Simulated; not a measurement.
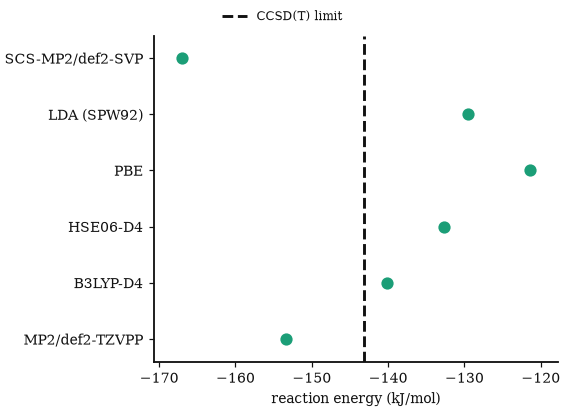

Electronic reaction energy of CH₆B₂ (BBC) + CH₇NSi (C[SiH2]N) → C₂H₁₀BNSi (CBN[SiH2]C) + BH₃ (B) (SMILES in brackets) at several levels (functionals in def2-TZVPP unless a basis is named), isolated molecules at PBE0-D4 triple-zeta geometries, minima by their frequencies, no zero-point or thermal terms. The line is frozen-core CCSD(T) at the basis limit (MP2 extrapolated from triple and quadruple zeta, plus CCSD(T) less MP2 in a smaller set). No dispersion term is added to PBE. The distance of SCS-MP2/def2-SVP and MP2/def2-TZVPP to the limit includes basis error.

Question: Which level comes closest to the line (CCSD(T) limit), and which misses most?

Answer: Closest B3LYP-D4 (−140.1 kJ/mol), against −143.2 kJ/mol; farthest SCS-MP2/def2-SVP (−167.1 kJ/mol).

Question: What range do the values span, the line included?

Answer: From −167.1 kJ/mol (SCS-MP2/def2-SVP) to −121.4 kJ/mol (PBE).

Caveats: one conformer of each flexible molecule.
